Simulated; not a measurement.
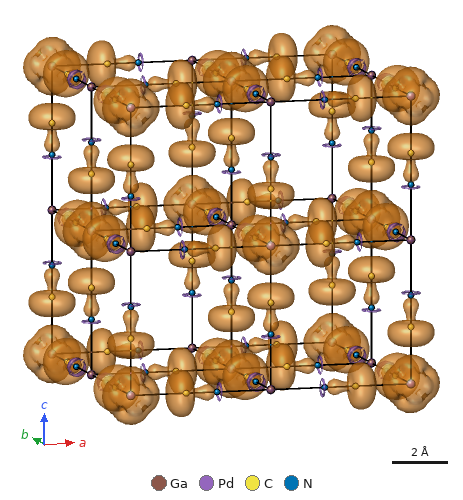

The picture shows: GaPdC$_{6}$N$_{6}$. Isosurfaces of the magnetisation density (up minus down) at +0.015 (orange) and −0.015 e/Å³ (purple), seen slightly off an axis. Sticks mark near contacts.

Space group Fm-3m; a structure generated by program, which may or may not match a known phase; spin-polarised.

Theory: DFT PBE, scalar-relativistic, plane waves, PAW.

Core electrons are frozen (PAW), and the valence fields are smoothed inside the atomic spheres.

### Where is the spin, and how is it ordered?

The largest spin moments sit on Pd: +0.5 μB (×4) in one cell of 56 atoms: parallel main moments, as they must be, since the calculation's own cell holds one magnetic site. The cell of the calculation (14 atoms) carries 1.0 μB of net spin moment.

Cost: the PBE cell relaxation behind this (14 atoms in its input) took 36 s of wall time on one thread of AMD EPYC 9R45 (Zen 5), with a peak memory of 0.9 GiB. The host was shared, and the program was a development build.
